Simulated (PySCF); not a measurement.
## Atomic calculation for Sn³⁺

- system: Sn³⁺, configuration 1s2 2s2 2p6 3s2 3p6 3d10 4s2 4p6 4d10 5s1, multiplicity 2.
- method: unrestricted HF, dyall-av2z, non-relativistic, point nucleus (PySCF)

## Results in brief

```
                                             quantity                      value
                                              outcome                  converged
                                         total energy         −6021.1625 hartree
                                       kinetic energy          6021.1811 hartree
−E/T (1 by the virial theorem at the basis-set limit)                     1.0000
                                                 ⟨S²⟩                      0.750
                                static polarisability                 13.2 bohr³
                                  C₆ of the like pair         40.7 hartree bohr⁶
                                       SCF iterations                          1
                                             hardware  1 CPU thread, shared host
                                             CPU time     29 s (integrals apart)
```

## Notes

Relativity is left out, which matters for an atom this heavy.

## Input
```python
from pyscf import gto, scf, dft, mp, cc
import basis_set_exchange as bse
mol = gto.M(atom="Sn 0 0 0", charge=3, spin=1, symmetry="D2h",
            basis=gto.basis.parse(bse.get_basis("dyall-av2z", elements=["Sn"], fmt="nwchem")))
mf = scf.UHF(mol)
mf.irrep_nelec = {'Ag': (9, 8), 'B1g': (2, 2), 'B2g': (2, 2), 'B3g': (2, 2), 'B1u': (3, 3), 'B2u': (3, 3), 'B3u': (3, 3)}
mf.kernel()
```

The script is an equivalent of what the driver set up; the driver started from orbitals of its own, so the log can be shorter than this script's would be, and it computed the properties (radii, ⟨L²⟩, response) afterwards. It held the occupations shell by shell, which the script's counts by irreducible representation don't always enforce.

## The program's output (extracts)
```
damping factor = 0
level_shift factor = 0
DIIS = <class 'pyscf.scf.diis.CDIIS'>
diis_start_cycle = 1
diis_space = 10
diis_damp = 0
SCF conv_tol = 1e-09
SCF conv_tol_grad = None
number electrons alpha = 24  beta = 23
cycle= 1 E= -6021.16252177554  delta_E= -3.46e-11  |g|= 3.18e-06  |ddm|= 5.37e-06
converged SCF energy = -6021.16252177554  <S^2> = 0.75045944  2S+1 = 2.0004594
```

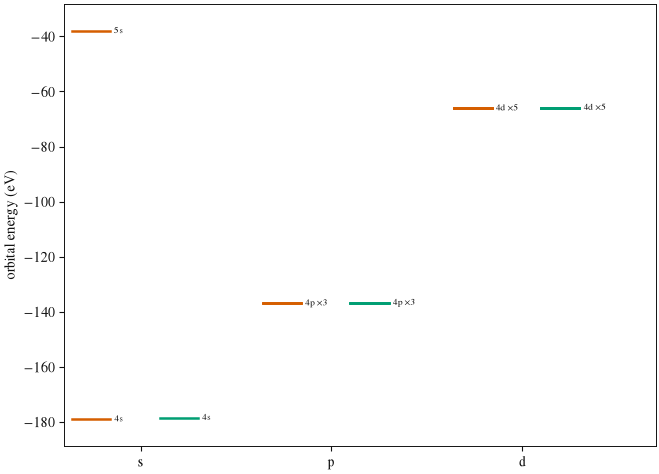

Figure 1. Orbital energies of the mean field, from the top down to −179.0 eV, by angular momentum, α spin at the left of each column and β at the right; ×n counts the orbitals under one label. The highest filled orbital is 5s α at −38.0 eV, the lowest empty one s β at −27.2 eV.

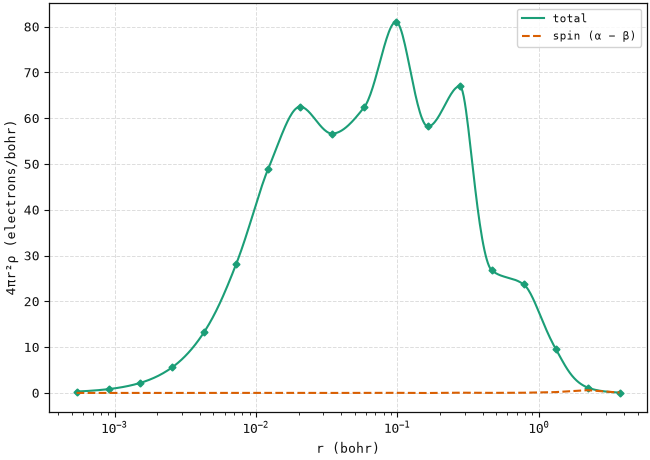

Figure 2. Spherically averaged radial density 4πr²ρ of the mean field and its spin part; markers are the stored points, which are sparse, and the line is a monotone interpolation between them. The largest stored value is 81.1 electrons/bohr at r = 0.098 bohr. Root-mean-square radii of the shells: 3p 0.368, 3s 0.375, 4s 0.904, 4p 0.962, 4d 1.16, 5s 2.38 bohr.
